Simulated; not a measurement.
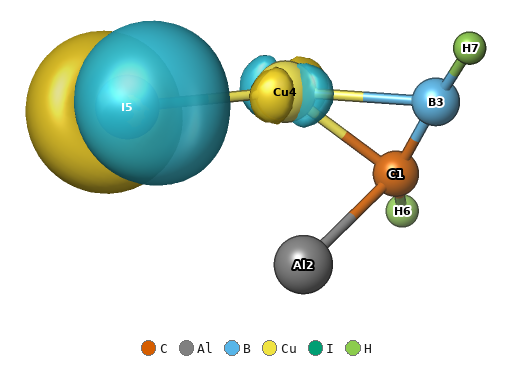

The picture shows: CH2AlBCuI. The HOMO−1 at ±0.15 Å⁻³ᐟ² (yellow and cyan are the two phases), seen at a tilt.

Geometry: PBE0-D3(BJ)/def2-SVP; core potentials replace the inner electrons of I.

Method: isolated molecule in a Gaussian basis; Kohn-Sham density functional theory, functional PBE0.

```
atom   x (Å)    y (Å)    z (Å)
   C  1.2285   1.9966   1.4313
  Al  2.7323   3.5559   1.0083
   B  1.6599   0.7056   1.2209
  Cu  1.3236   1.9536  -0.5679
   I  2.2832   3.2964  -2.3495
   H  0.4219   2.5573   1.9101
   H  2.2053  -0.3434   1.0872
```

Q: Describe this orbital and give its energy.

A: By Hirshfeld shares it lies mainly on I5 (about 80 %) and Cu4 (about 15 %); largely a lone pair of I5. Its energy is −7.10 eV.

Timing: the run behind this (7 atoms in its input) took 16 s on 2 threads of Arm Neoverse V1. The host was shared with other jobs. The program was a development build.
